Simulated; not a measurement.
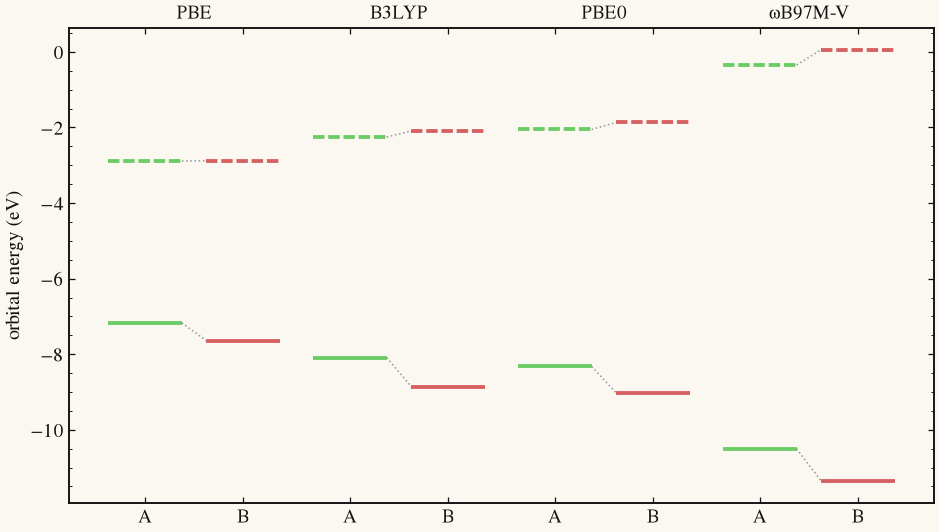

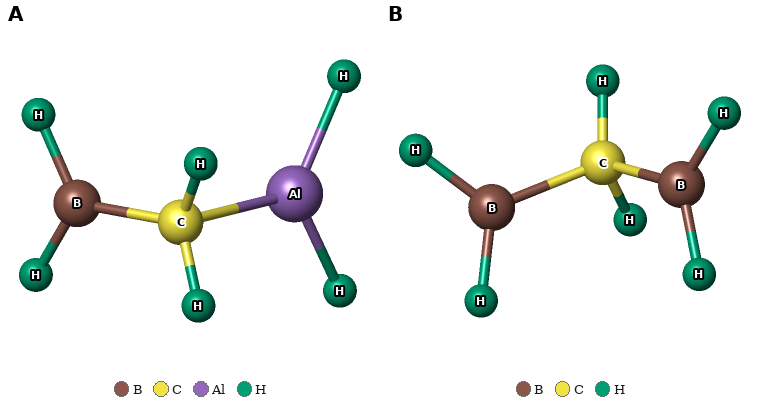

One change: A, CH₆AlB (SMILES B[CH2][AlH2]), becomes B, CH₆B₂ (SMILES BCB). AlH₂ on C is replaced by BH₂. HOMO (solid) and LUMO (dashed) computed in def2-TZVPP at PBE0-D4/def2-TZVP geometries, both minima by their frequencies, gas phase. Empty levels above zero depend strongly on the basis.

Question: What does the change do to HOMO and LUMO?

Answer: PBE: the HOMO falls by 0.48 eV, the LUMO hardly moves, and the separation goes from 4.28 to 4.76 eV. B3LYP: the HOMO falls by 0.77 eV, the LUMO rises by 0.16 eV, and the separation goes from 5.84 to 6.77 eV. PBE0: the HOMO falls by 0.70 eV, the LUMO rises by 0.19 eV, and the separation goes from 6.27 to 7.16 eV. ωB97M-V: the HOMO falls by 0.86 eV, the LUMO rises by 0.40 eV, and the separation goes from 10.16 to 11.42 eV.

Question: Do the functionals agree on the effect?

Answer: They agree on the direction for both levels; the HOMO shift lies between −0.86 and −0.48 eV and the LUMO shift between 0.01 and 0.40 eV, while the separations themselves differ by up to 6.7 eV between functionals.
